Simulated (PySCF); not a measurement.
# CH₅ClGe (Chloromethylgermane): what the fields show

```yaml
atoms:
  - { symbol: Cl, position_ang: [1.9389, 0.2159, 1.1676] }
  - { symbol: C, position_ang: [0.9729, -0.0899, -0.3045] }
  - { symbol: Ge, position_ang: [-0.9456, 0.0365, 0.1083] }
  - { symbol: H, position_ang: [1.2320, -1.0893, -0.6800] }
  - { symbol: H, position_ang: [1.2628, 0.6520, -1.0612] }
  - { symbol: H, position_ang: [-1.2491, 1.4513, 0.6241] }
  - { symbol: H, position_ang: [-1.2941, -1.0038, 1.1832] }
  - { symbol: H, position_ang: [-1.7616, -0.2395, -1.1703] }
```

Geometry: PBE0-D3(BJ)/def2-SVP.

The calculation used B3LYP/def2-SVPD, SCF density, gas phase (PySCF 2.14.0).

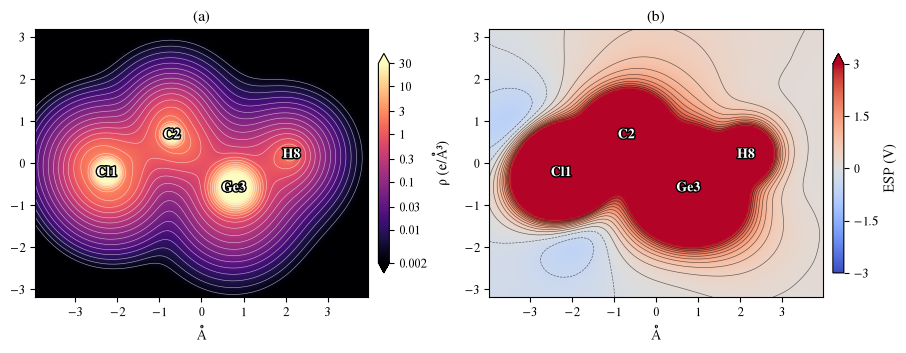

Figure 1. (a) total electron density; (b) electrostatic potential on the plane of atoms Cl1, C2 and Ge3.

> Describe what can be read from this map.

The section cuts through Cl, C, Ge and H sites.
C–Cl (1.79 Å): the density is about 1.3 e/Å³ at the midpoint.
C–Ge (1.97 Å): the density is about 0.87 e/Å³ at the midpoint.
Ge–H (1.54 Å): the density is about 1 e/Å³ at the midpoint.
In this plane, outside the dense part of the molecule, the potential is most negative (−0.7 V) near Cl1.

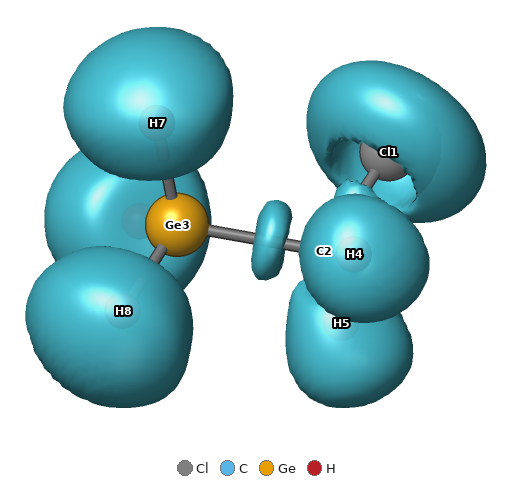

Figure 2. Isosurface of the electron localisation function at 0.8 (cyan), seen at a tilt. Core shells and regions of very low density are left out.

> What do the ELF domains correspond to?

The ELF exceeds this value in one region between bonded C–Cl atoms (shared pairs), five regions around hydrogen nuclei, one lobe of the valence shell of C pointing towards Ge (polar bonds) and one ring or bowl of non-bonding electrons around Cl. Profiles from the grid: C–Cl (1.79 Å): the ELF peaks at about 0.90 between the atoms; localised, covalent bonding. C–Ge (1.97 Å): the ELF peaks at about 0.95 in the valence shell of C, 0.7 Å from its nucleus, and is about 0.70 at the midpoint.

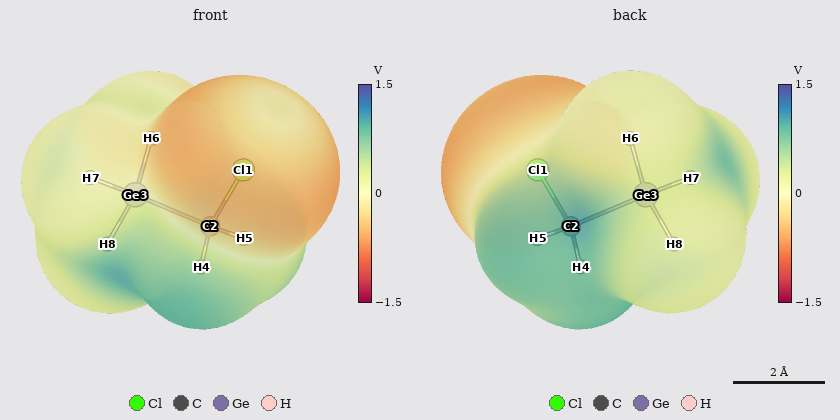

Figure 3. The electrostatic potential painted on the density surface at 0.001 e/bohr³, seen from the front and from behind; red is negative and blue positive.

> Where is the surface potential most negative and most positive?

The most negative region (about −0.6 V) lies over Cl1, the most positive (about +1.0 V) over Ge3.

Time and hardware: the TDDFT B3LYP/def2-SVPD run behind this (8 atoms in its input) took 26 s on one thread of Arm Neoverse V1, with a peak memory of 0.55 GiB. The host was shared, so the time is rough.
